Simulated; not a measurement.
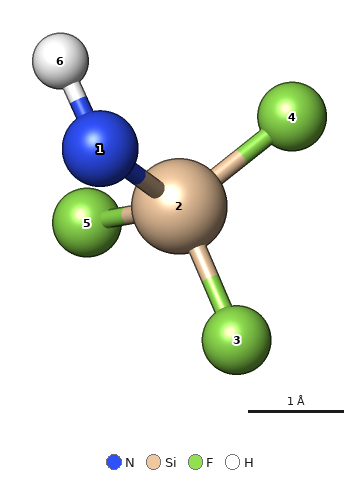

Fig. 1: The structure (ball-and-stick view, seen at a tilt; atoms are numbered from 1 in the order of the input).

## SiNHF3: single-point calculation

SiNHF3, multiplicity 2, SMILES [NH][Si](F)(F)F, computed with B3LYP/6-31G*, UKS.

The geometry comes from this level: PBE0-D4/def2-TZVP.

Input file:
```yaml
crystal:
  periodic: [false, false, false]
  atoms:
    - {symbol: "N", position_ang: [-0.974500, 0.604600, 0.713900]}
    - {symbol: Si, position_ang: [0.193600, -0.089600, -0.346100]}
    - {symbol: F, position_ang: [-0.087100, 0.387600, -1.812600]}
    - {symbol: F, position_ang: [0.123100, -1.661400, -0.330200]}
    - {symbol: F, position_ang: [1.652300, 0.359600, 0.035600]}
    - {symbol: H, position_ang: [-0.865300, 0.335400, 1.693200]}
basis:
  gaussian:
    orbitals: 6-31G_st_-spherical.json
magnetization:
  spin_polarized: true
  initial_magnetization: 1
hamiltonian:
  xc: {name: B3LYP}
accuracy: high
output: {orbitals: {seedname: orbitals}}
```

Run on 1 thread of Arm Neoverse V1, 24 GiB of memory available, shared host.

Launched with:
```bash
dft run in.yaml --threads 1 --pin off --max-ram 3480MiB --events-out events.jsonl --progress --plain --runs-dir runs
```

Output:
```
Functional definition: B3LYP
  name "B3LYP"
  parameter a0 = 0.2
  parameter ax = 0.72
  parameter ac = 0.81
  exchange = (1 - a0 - ax)*slater_x + ax*b88_x + a0*exact_x
  correlation = (1 - ac)*vwn_rpa_c + ac*lyp_c
1642 factors; integrals over basis functions are off by at most 3.9e-9 eV
mean field evaluation 1: about -17532.4879 eV, gradient 4.0e1 eV
mean field evaluation 2: about -17528.7228 eV, gradient 5.3e1 eV
mean field evaluation 4: about -17537.5529 eV, gradient 1.3e0 eV
mean field evaluation 8: about -17537.7068 eV, gradient 6.0e-2 eV
mean field evaluation 16: about -17537.7068 eV, gradient 8.4e-5 eV
mean field evaluation 32: about -17537.0659 eV, gradient 5.0e0 eV
mean field -17537.70676582 eV, -644.4988361594 hartree, gradient 3.4e-8 eV, S^2 0.752524; 2 other end points of the search recorded, 0 dependent functions left out
reference -17537.70680155 eV, -644.4988374724 hartree; 25, 24 occupied and 51, 52 virtual orbitals, 1642 factors
Total energy: -17537.70680155 eV, -644.4988374724 hartree
```

Key numbers:

```csv
quantity,value
outcome,converged
total energy,−644.498837 hartree
basis functions,76
⟨S²⟩,0.753
SCF solution under orbital rotations,stable
HOMO (either spin),−8.59 eV
LUMO (either spin),−4.61 eV
wall time,14 s
peak memory,0.34 GiB
```
